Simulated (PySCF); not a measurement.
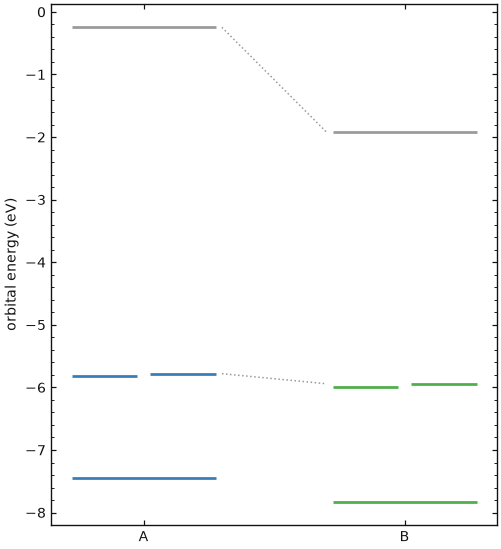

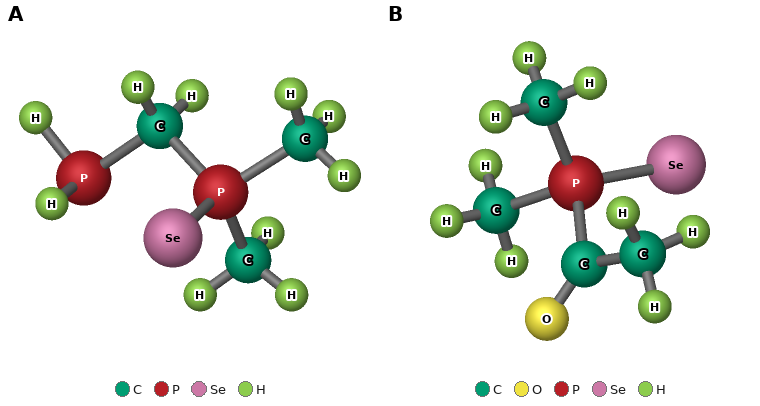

Related molecules: A is C₃H₁₀P₂Se, SMILES CP(C)(=[Se])CP; B is C₄H₉OPSe, SMILES CC(=O)P(C)(C)=[Se]. Frontier orbital energies, B3LYP/def2-SVPD with PySCF, at a GFN2-xTB geometry (no frequency check); drawn are at most three filled levels and, in grey, the LUMO with any level within 0.03 eV of it; dotted lines join the HOMOs and the LUMOs.

**What does the change do to the frontier levels?**

From A to B the HOMO falls by 0.16 eV and the LUMO falls by 1.67 eV, so the separation goes from 5.53 to 4.02 eV.

Caveats, for all or some of the runs: one conformer of a flexible molecule; spin-orbit coupling is left out, and with Se it can shift these levels and split any degenerate set; the tight-binding geometry is rougher than a DFT one and adds to the error.

Of two timed runs behind this (TDDFT B3LYP/def2-SVPD; inputs of 16 atoms), the shorter needed 41 s of wall time and the longer 87 s, on one thread of Arm Neoverse N1 or Arm Neoverse V2. The hosts were shared with other jobs.
